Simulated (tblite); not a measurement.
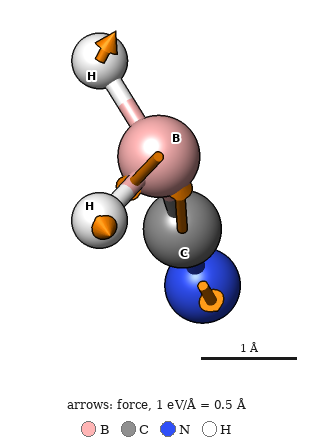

Starting geometry of CH₂BN (charge −1, multiplicity 2) with the computed forces as orange arrows. The picture is a ball-and-stick view, seen from a free direction.

Method: GFN2-xTB geometry optimisation, gas phase (tblite 0.8.0). 

**Is this structure relaxed? If not, where do the atoms go?**

It isn't relaxed: the largest force vector, on the B atom, is 2.28 eV/Å. The final displacements follow the starting forces only in part (cosine between the two patterns 0.51). After 15 geometry steps the energy has fallen by 9.98 kcal/mol. The atom that moves furthest after the best rigid fit is the B atom (0.34 Å). By element the largest moves are B 0.34 Å, H 0.17 Å, N 0.12 Å, C 0.07 Å. Among the contacts that change: B–C 1.532 → 1.464 Å, C–N 1.169 → 1.188 Å, B–H 1.191 → 1.210 Å. Bond angles that change, for instance: C–B–H 109.2° → 120.9°, C–B–H 110.1° → 120.9°, H–B–H 109.2° → 118.3°.

The GFN2-xTB geometry optimisation behind this (5 atoms in its input) needed 0.03 s (wall time) on one thread of Arm Neoverse V2, with a peak memory of 0.18 GiB. The host was shared with other jobs, which can slow a run.
